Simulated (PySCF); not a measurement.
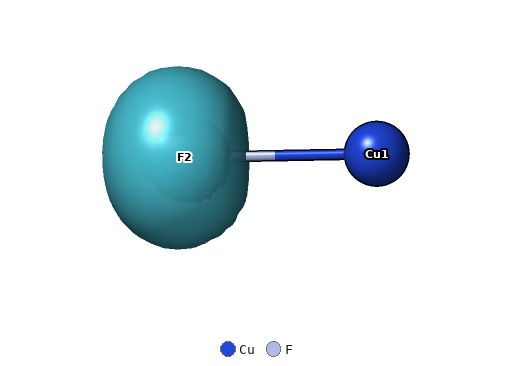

*CuF. Isosurface of the ELF at 0.75 (cyan), seen from one side. Only the valence region is drawn (cores and ρ < 0.01 e/Å³ removed).*

These are results of PySCF, PBE0/cc-pVDZ(-PP), non-relativistic Hamiltonian with scalar-relativistic core potentials where named, at a bond length of 1.738 Å, not measurements.

**Describe the localisation domains.**

The surface consists of one region wrapped around F (its valence shell).

Values along some short contacts:
Cu–F (1.74 Å): the ELF peaks at about 0.80 in the valence shell of F, 0.5 Å from its nucleus, and is about 0.15 at the midpoint.
